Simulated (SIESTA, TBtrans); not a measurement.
# Transport through 7 layers of MgO(001) between V(100) leads (relaxed at zero bias, lead layers held), part 3 of 4

Which level of theory is enough for the transmission of 7 layers of MgO(001) between V(100) leads (relaxed at zero bias, lead layers held)? The current runs along the third cell vector; the first and last atoms are layers of the leads.

SIESTA 5.4.2 and TBtrans 5.4.2; PBE, numerical atomic orbitals (DZP), PseudoDojo norm-conserving files converted to PSML; other levels are named step by step (the session's first sound run).

So far. Step 2 (Relaxation with the leads held): The path lists 6 of the run's 7 geometries; the energy of the last one is missing from the table. From the first geometry to the last the energy changes by -0.323 eV. Step 3 (The electrode): SIESTA lists orbital radii in bohr. The longest on the lead's atoms, 7.34 bohr, is 3.88 Å, so two such orbitals overlap up to 7.77 Å; the nearest atoms of layers two apart are 10.68 Å apart.

### Step 4. The junction at zero bias, case PBE, DZP, periodic (continued)

Level of this step: PBE, numerical atomic orbitals (DZP), PseudoDojo norm-conserving files converted to PSML; periodic run of the junction (SIESTA).

The potential energy less E_F, planar mean oscillates, so the rows of the table below give means over windows of 2.5 Å about each position, cut where the curve ends. Its first 14 maxima inside the range that stand out by 2 % of the span (Å: eV): 1.5: -6.04, 3.0: -6.10, 4.5: -6.19, 6.0: -6.01, 7.5: -6.06, 9.0: -5.13, 10.4: -8.72, 12.1: -1.59, 14.3: -1.71, 16.5: -1.78, 18.7: -1.94, 20.8: -1.83, 22.9: -1.70, 25.0: -1.58. Its first 14 minima: 0.7: -20.1, 2.2: -20.4, 3.7: -20.6, 5.2: -20.6, 6.7: -20.7, 8.2: -20.3, 9.9: -20.5, 11.1: -21.1, 13.3: -19.5, 15.4: -19.6, 17.6: -19.6, 19.7: -19.7, 21.9: -19.4, 24.1: -18.9.

Electrostatic, planar mean. The potential energy less E_F, planar mean by z; means over each step:

```
z (Å)  potential energy less E_F, planar mean (eV)
  0.0                                        -13.8
  2.5                                        -12.2
  5.0                                        -12.1
  7.5                                        -13.8
 10.0                                        -13.2
 12.5                                        -9.09
 15.0                                        -8.06
 17.5                                        -7.68
 20.0                                        -7.86
 22.5                                        -8.70
 25.0                                        -9.67
 27.5                                        -9.73
 30.0                                        -12.9
 32.5                                        -11.7
 35.0                                        -13.8
 37.5                                        -12.4
 40.0                                        -12.8
```

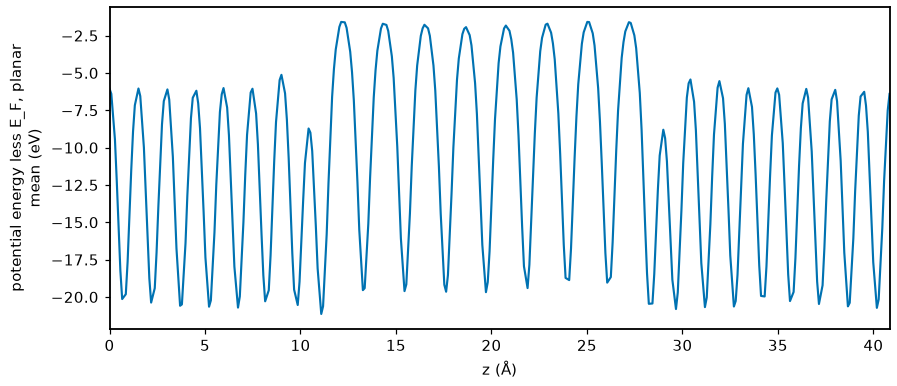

Potential energy less E_F, planar mean against z.

This run is periodic; the leads' self-energies come in only at the next step. Counted from each run's Fermi level, the end layer's on-site energies lie 0.0093 eV from those of the bulk electrode, a small step on average.

### Step 5. Transmission at zero bias, case PBE, DZP, periodic

This step: PBE, numerical atomic orbitals (DZP), PseudoDojo norm-conserving files converted to PSML; Hamiltonian of the periodic cell between leads' self-energies (TBtrans 5.4.2).

T(E) comes from the Green function of the saved Hamiltonian with both leads attached, energy by energy.

The input, TBT.fdf:

```
TS.Voltage 0 eV
TBT.HS DEV.TSHS
%block TBT.k
  18 0 0 0.0
  0 18 0 0.0
  0 0 1 0.0
%endblock TBT.k
%block TBT.Contour.line
  from -1.02 eV to 1.02 eV
  delta 0.04 eV
  method mid-rule
%endblock TBT.Contour.line
TBT.T.Bulk true
TBT.DOS.Gf true
TBT.T.Eig 0
TBT.Elecs.Eta 0.0001 eV
%include DEV.fdf
```

Launch:

```bash
OMP_NUM_THREADS=1 mpirun -n 4 tbtrans TBT.fdf > periodic.tbt0.out
```

The log of the run:

```text
[set-up: chosen lines alone; mixer, timer, moment and ruler lines and repeats of a warning are left out throughout]
                           *  WELCOME TO TBtrans  *
reinit: Reading from file TBT.fdf
reinit: System Label: DEV
tbt: Number of transport k-points = 164
tbt: Electronic temperature (reference)             =  300.0000 K
tbt: No applied bias
tbt:           >> Electrodes <<
tbt: >> Left
tbt:   Chemical shift                               =    0.000000 eV
tbt:   Electronic temperature                       =  300.000000 K
tbt:   Electrode self-energy imaginary Eta          =  0.1000E-03 eV
tbt: >> Right
tbt:   Chemical shift                               =    0.000000 eV
tbt:   Electronic temperature                       =  300.000000 K
tbt:   Electrode self-energy imaginary Eta          =  0.1000E-03 eV
ts:              >> TBtrans contour <<
 Left principal cell is perfect!
 Right principal cell is perfect!
Region (19): [A]-device
  [ 7 -- 25 ]
  [ 1 -- 6 ]
  [ 26 -- 31 ]
  [ 22 -- 25 ]
Region (4): [TRI] device region
tbt: [memory] sum of electrode and sparse: 12.629 MB
tbt: Estimated file size of DEV.TBT.nc: 15.326 MB
[...]
Currents (ensure entire Fermi function window):
Left -> Right, V [V] / I [A]:  0.00000     V /  0.00000     A
Left -> Right, V [V] / P [W]:  0.00000     V /  0.00000     W
```

It took 5.3 min on 4 MPI ranks of Arm Neoverse V1, shared host; peak memory 0.22 GiB.

Numbers from this step:

* transmission at the Fermi level: 2.20e-7
* open channels of the lead: 2.537
* conductance: 5.22e-7 G₀
* conductance per area: 4.52e8 S/m²

One spin. Transmission against energy, zero at the Fermi level:

```
energy (eV)  transmission
     -1.000        4.3e-7
     -0.880        4.6e-7
     -0.760        2.6e-7
     -0.640        1.8e-7
     -0.520        1.6e-7
     -0.400        1.5e-7
     -0.280        2.7e-7
     -0.160        2.5e-7
     -0.040        2.0e-7
      0.000        2.2e-7
      0.040        1.0e-6
      0.160        7.8e-7
      0.240       0.00249
      0.280        4.0e-5
      0.400        5.7e-6
      0.520        8.9e-7
      0.640        1.0e-5
      0.760        1.4e-4
      0.800       0.00965
      0.880       0.00603
      0.920        0.0130
      1.000       0.00888
```

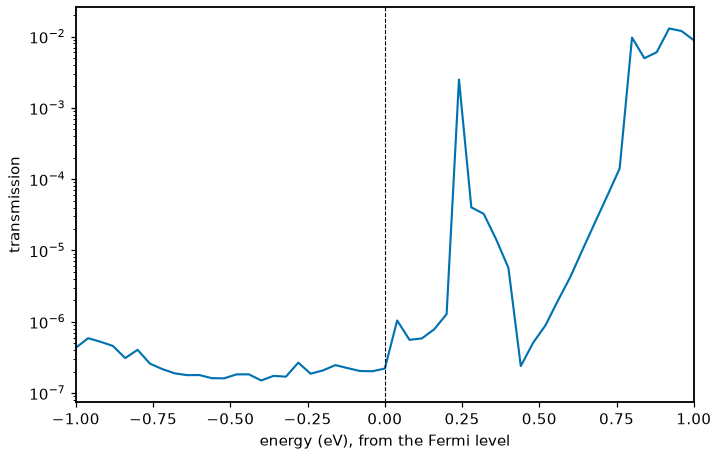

Transmission, plotted against energy.

At the mean Fermi level; k in fractions of b1, b2. Transmission by k, the first 40 of 164 rows:

| k1 | k2 | weight | t |
| --- | --- | --- | --- |
| -0.4444 | 0 | 0.006173 | 2.87e-8 |
| -0.3889 | 0 | 0.006173 | 1.65e-8 |
| -0.3333 | 0 | 0.006173 | 4.46e-9 |
| -0.2778 | 0 | 0.006173 | 5.86e-8 |
| -0.2222 | 0 | 0.006173 | 7.66e-7 |
| -0.1667 | 0 | 0.006173 | 2.45e-6 |
| -0.1111 | 0 | 0.006173 | 1.36e-6 |
| -0.05556 | 0 | 0.006173 | 4.37e-8 |
| 0 | 0 | 0.003086 | 3.34e-14 |
| 0.5 | 0 | 0.003086 | 1.57e-8 |
| -0.4444 | 0.05556 | 0.006173 | 1.64e-8 |
| -0.3889 | 0.05556 | 0.006173 | 1.02e-8 |
| -0.3333 | 0.05556 | 0.006173 | 3.05e-8 |
| -0.2778 | 0.05556 | 0.006173 | 1.72e-7 |
| -0.2222 | 0.05556 | 0.006173 | 3.76e-7 |
| -0.1667 | 0.05556 | 0.006173 | 9.15e-7 |
| -0.1111 | 0.05556 | 0.006173 | 9.39e-7 |
| -0.05556 | 0.05556 | 0.006173 | 3.53e-11 |
| 0 | 0.05556 | 0.006173 | 4.37e-8 |
| 0.05556 | 0.05556 | 0.006173 | 3.53e-11 |
| 0.1111 | 0.05556 | 0.006173 | 9.39e-7 |
| 0.1667 | 0.05556 | 0.006173 | 9.15e-7 |
| 0.2222 | 0.05556 | 0.006173 | 3.76e-7 |
| 0.2778 | 0.05556 | 0.006173 | 1.72e-7 |
| 0.3333 | 0.05556 | 0.006173 | 3.05e-8 |
| 0.3889 | 0.05556 | 0.006173 | 1.02e-8 |
| 0.4444 | 0.05556 | 0.006173 | 1.64e-8 |
| 0.5 | 0.05556 | 0.006173 | 9.68e-9 |
| -0.4444 | 0.1111 | 0.006173 | 1.15e-8 |
| -0.3889 | 0.1111 | 0.006173 | 2.84e-8 |
| -0.3333 | 0.1111 | 0.006173 | 4.81e-8 |
| -0.2778 | 0.1111 | 0.006173 | 4.50e-8 |
| -0.2222 | 0.1111 | 0.006173 | 1.24e-7 |
| -0.1667 | 0.1111 | 0.006173 | 1.39e-7 |
| -0.1111 | 0.1111 | 0.006173 | 4.20e-7 |
| -0.05556 | 0.1111 | 0.006173 | 9.39e-7 |
| 0 | 0.1111 | 0.006173 | 1.36e-6 |
| 0.05556 | 0.1111 | 0.006173 | 9.39e-7 |
| 0.1111 | 0.1111 | 0.006173 | 4.20e-7 |
| 0.1667 | 0.1111 | 0.006173 | 1.39e-7 |

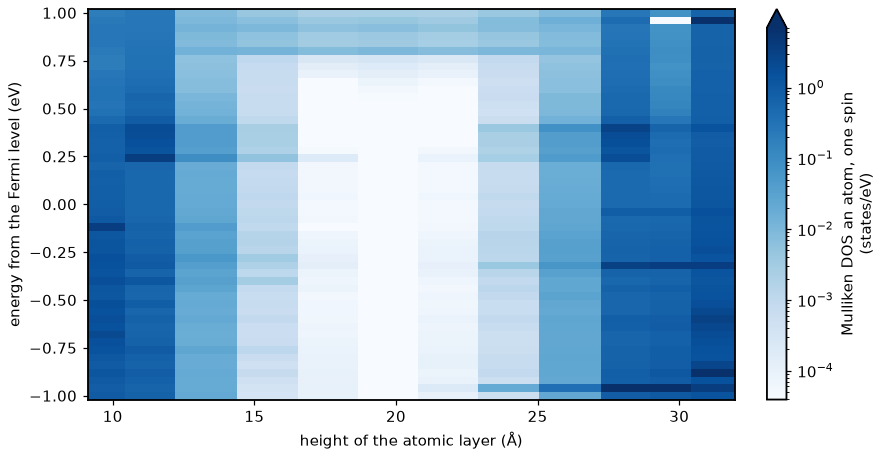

Mulliken DOS an atom, one spin over height of the atomic layer and energy from the Fermi level.

One spin. Table of open channels of the lead by energy, zero at the Fermi level:

| energy (eV) | open channels of the lead |
| --- | --- |
| -1.000 | 1.92 |
| -0.920 | 2.00 |
| -0.800 | 2.13 |
| -0.720 | 2.22 |
| -0.600 | 2.10 |
| -0.520 | 2.30 |
| -0.400 | 2.28 |
| -0.320 | 2.57 |
| -0.200 | 2.82 |
| -0.120 | 2.77 |
| 0.000 | 2.54 |
| 0.120 | 2.23 |
| 0.200 | 2.03 |
| 0.320 | 1.71 |
| 0.400 | 1.29 |
| 0.480 | 1.23 |
| 0.600 | 1.17 |
| 0.720 | 1.05 |
| 0.800 | 1.08 |
| 0.880 | 1.07 |
| 1.000 | 1.01 |

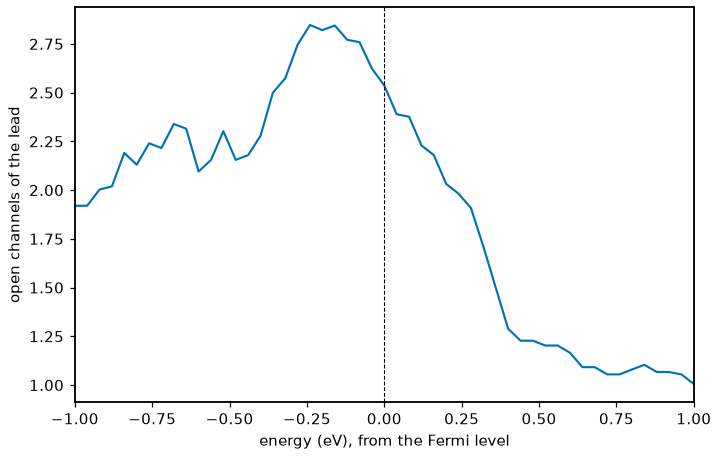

Open channels of the lead against energy.

The density of states, device has structure finer than the step of the table below, so its rows give means over 0.1 eV, whole bins alone (the curve runs from -1 to 1 eV). Peaks (eV: height): -0.96: 24.6, -0.88: 11.2, -0.32: 13.0, 0.40: 7.94, 0.96: 39.5.

One spin; device region. The density of states, device by energy, zero at the Fermi level; means over each step:

```csv
energy (eV),"density of states, device (states/eV)"
-0.9,10.2
-0.8,5.57
-0.7,5.76
-0.6,6.48
-0.5,5.02
-0.4,5.35
-0.3,7.96
-0.2,4.99
-0.1,5.19
0.0,3.86
0.1,3.35
0.2,4.44
0.3,5.68
0.4,5.88
0.5,2.46
0.6,2.10
0.7,1.75
0.8,1.72
0.9,7.31
```

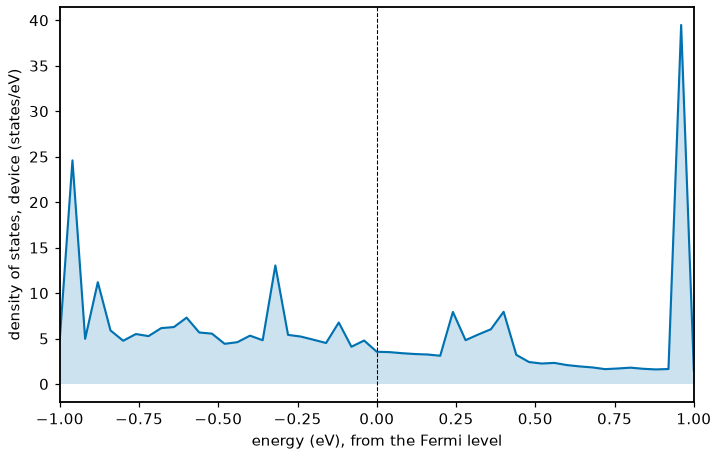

Density of states, device against energy.

The conductance is 5.2e-7 G0. That is a thermal mean; T at the Fermi level itself gives 2.2e-7 G0, and T(E) is not smooth near it. The layers next to the electrodes carry up to 3.1 times the density of states of their neighbours, as a mean over the energy window, which a clean join to the bulk electrodes would not give, so these densities of states aren't the junction's own. In two junctions of this kind that were run again with their own Hamiltonian in the electrode layers, the excess vanished and the conductance moved by 4 and 5 % (one of them with a smaller broadening too); single k-points can move more. By hand: With G0 = 2e²/h = 77.48 µS, G = 5.2e-7 × 77.48 µS = 4.0e-5 µS, a resistance of 24.7 GΩ a cell. Per area that is a resistance of 2212 Ω µm². The largest transmission lies at k = (0.50, 0.50), 2.9e-6.

### Step 6. Self-consistent junction, 0 V, case basis SZP

This step: PBE, numerical atomic orbitals (SZP), PseudoDojo norm-conserving files converted to PSML; periodic run of the junction (SIESTA 5.4.2).

Changed here: basis SZP. A smaller basis is cheaper as a rule and a larger one more complete; the conductance shows what that is worth. The electrode was run again at this level first.

The input, DEV.fdf:

```
SystemLabel DEV
NumberOfAtoms 31
NumberOfSpecies 3
%block ChemicalSpeciesLabel
  1 23 V
  2 8 O
  3 12 Mg
%endblock ChemicalSpeciesLabel
LatticeConstant 1.0 Ang
%block LatticeVectors
  2.990000 0.000000 0.000000
  0.000000 2.990000 0.000000
  0.000000 0.000000 40.940000
%endblock LatticeVectors
AtomicCoordinatesFormat Ang
%block AtomicCoordinatesAndAtomicSpecies
  0.000000 0.000000 0.747500 1
  1.495000 1.495000 2.242500 1
  0.000000 0.000000 3.737500 1
  1.495000 1.495000 5.232500 1
  0.000000 0.000000 6.727500 1
  1.495000 1.495000 8.222500 1
  -0.000000 -0.000000 9.785179 1
  1.495000 1.495000 11.115066 1
  1.495000 1.495000 13.325328 2
  -0.000000 0.000000 13.294927 3
  -0.000000 -0.000000 15.466291 2
  1.495000 1.495000 15.469417 3
  1.495000 1.495000 17.602317 2
  0.000000 -0.000000 17.609609 3
  -0.000000 0.000000 19.721292 2
  1.495000 1.495000 19.718399 3
  1.495000 1.495000 21.842904 2
  -0.000000 -0.000000 21.841531 3
  -0.000000 0.000000 23.980469 2
  1.495000 1.495000 23.981231 3
  1.495000 1.495000 26.118819 2
  0.000000 -0.000000 26.161495 3
  1.495000 1.495000 28.321329 1
  0.000000 0.000000 29.645700 1
  1.495000 1.495000 31.184897 1
  0.000000 0.000000 32.717500 1
  1.495000 1.495000 34.212500 1
  0.000000 0.000000 35.707500 1
  1.495000 1.495000 37.202500 1
  0.000000 0.000000 38.697500 1
  1.495000 1.495000 40.192500 1
%endblock AtomicCoordinatesAndAtomicSpecies
XC.Functional GGA
XC.Authors PBE
PAO.BasisSize SZP
PAO.EnergyShift 0.01 Ry
PAO.SplitNorm 0.15
Mesh.Cutoff 300 Ry
ElectronicTemperature 300 K
Spin non-polarized
MaxSCFIterations 200
SCF.MustConverge true
SCF.DM.Tolerance 0.0001
SCF.H.Tolerance 0.001 eV
SCF.Mixer.Method Pulay
SCF.Mixer.Weight 0.05
SCF.Mixer.History 10
WriteMullikenPop 1
%block kgrid.MonkhorstPack
  10 0 0 0.0
  0 10 0 0.0
  0 0 2 0.0
%endblock kgrid.MonkhorstPack
%block TS.Elecs
  Left
  Right
%endblock TS.Elecs
%block TS.Elec.Left
  HS ELEC.TSHS
  DM-init bulk
  chemical-potential Left
  semi-inf-direction -A3
  electrode-position 1
  bulk true
  Eta 0.0001 eV
  Out-of-core true
  tbt.Out-of-core false
%endblock TS.Elec.Left
%block TS.Elec.Right
  HS ELEC.TSHS
  DM-init bulk
  chemical-potential Right
  semi-inf-direction +A3
  electrode-position end -1
  bulk true
  Eta 0.0001 eV
  Out-of-core true
  tbt.Out-of-core false
%endblock TS.Elec.Right
%block TS.ChemPots
  Left
  Right
%endblock TS.ChemPots
%block TS.ChemPot.Left
  mu V/2
  contour.eq
    begin
      C-Left
      T-Left
    end
%endblock TS.ChemPot.Left
%block TS.Contour.C-Left
  part circle
  from -100.0 eV + V/2 to -10 kT + V/2
  points 40
  method g-legendre
%endblock TS.Contour.C-Left
%block TS.Contour.T-Left
  part tail
  from prev to inf
  points 10
  method g-fermi
%endblock TS.Contour.T-Left
%block TS.ChemPot.Right
  mu -V/2
  contour.eq
    begin
      C-Right
      T-Right
    end
%endblock TS.ChemPot.Right
%block TS.Contour.C-Right
  part circle
  from -100.0 eV - V/2 to -10 kT - V/2
  points 40
  method g-legendre
%endblock TS.Contour.C-Right
%block TS.Contour.T-Right
  part tail
  from prev to inf
  points 10
  method g-fermi
%endblock TS.Contour.T-Right
TS.Elecs.Neglect.Principal true
TS.Contours.Eq.Pole 2.5 eV
%block TS.Contours.nEq
  neq
%endblock TS.Contours.nEq
%block TS.Contour.nEq.neq
  part line
  from -|V|/2 - 5 kT to |V|/2 + 5 kT
  delta 0.02 eV
  method mid-rule
%endblock TS.Contour.nEq.neq
Diag.ParallelOverK true
SaveElectrostaticPotential true
DM.UseSaveDM true
SolutionMethod diagon
TS.HS.Save true
```

Launch:

```bash
OMP_NUM_THREADS=1 mpirun -n 4 siesta DEV.fdf > szp.scf0.out
```

The log of the run:

```text
[...]
initatomlists: Number of atoms, orbitals, and projectors:     31   340   453
siesta: k-grid: Number of k-points = 116
Attempting to read DM from file... Failed...
InitMesh: MESH = 32 x 32 x 432 = 442368
[...]
iscf     Eharris(eV)        E_KS(eV)     FreeEng(eV)     dDmax    Ef(eV) dHmax(eV)
[...]
scf:   36   -48597.149018   -48597.149017   -48597.207746  0.000014 -4.915061  0.003480
   scf:   37   -48597.149017   -48597.149017   -48597.207746  0.000014 -4.915078  0.003495
   scf:   38   -48597.149020   -48597.149019   -48597.207746  0.000018 -4.915053  0.004070
   scf:   39   -48597.149018   -48597.149018   -48597.207747  0.000041 -4.915105  0.000673
[...]
SCF Convergence by DM+H criterion
max |DM_out - DM_in|         :     0.0000410453
max |H_out - H_in|      (eV) :     0.0006729484
SCF cycle converged after 39 iterations
siesta:         Total =  -48597.149018
siesta:         Fermi =      -4.915105
Job completed
```

Wall time 3.7 min (4 MPI ranks); peak memory 1.1 GiB.

Numbers from this step:

- free energy: -48597.2077 eV
- Fermi energy: -4.915 eV
- orbitals: 340
- lead step: 0.01745 eV

The potential energy less E_F, planar mean oscillates, so the rows of the table below give means over windows of 5 Å about each position, cut where the curve ends. Its first 14 maxima inside the range that stand out by 2 % of the span (Å: eV): 1.5: -6.39, 3.0: -6.46, 4.5: -6.56, 6.0: -6.37, 7.5: -6.39, 9.0: -5.50, 10.4: -9.05, 12.1: -1.98, 14.3: -2.39, 16.5: -2.49, 18.7: -2.67, 20.8: -2.56, 22.9: -2.42, 25.0: -2.28. Its first 14 minima: 0.7: -20.4, 2.2: -20.7, 3.7: -20.9, 5.2: -21.0, 6.7: -21.0, 8.2: -20.6, 9.9: -20.9, 11.1: -21.4, 13.3: -20.0, 15.4: -20.1, 17.6: -20.2, 19.7: -20.2, 21.9: -19.9, 24.1: -19.4.

Electrostatic, planar mean. The potential energy less E_F, planar mean by z; means over each step:

```csv
z (Å),"potential energy less E_F, planar mean (eV)"
0,-13.6
5,-12.7
10,-11.9
15,-9.20
20,-9.95
25,-8.18
30,-12.8
35,-13.6
40,-12.7
```

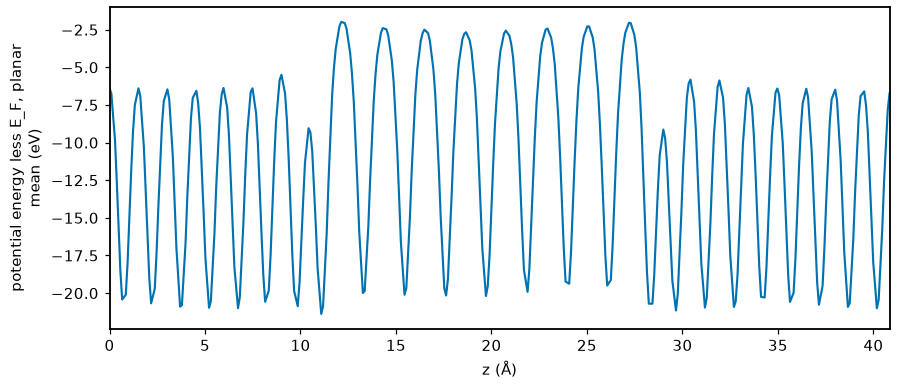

Potential energy less E_F, planar mean against z.

Counted from each run's Fermi level, the end layer's on-site energies lie 0.017 eV from those of the bulk electrode, a small step on average. The largest force on an atom between the electrode layers is 0.56 eV/Å.

(Part 3 of 4 ends here.)

[Logs are printed without paths, hosts, clocks, repeated set-up lines and the standing remarks that a program may print on its own settings, such as how far it seeks lower states.]

[Hosts, paths, dates, database ids (printed as entryN), source tags and the programs' standing remarks are cut or masked in the printed files.]

[The hand estimate by Mott's formula is printed only where it lies within 25 % of the full integral.]
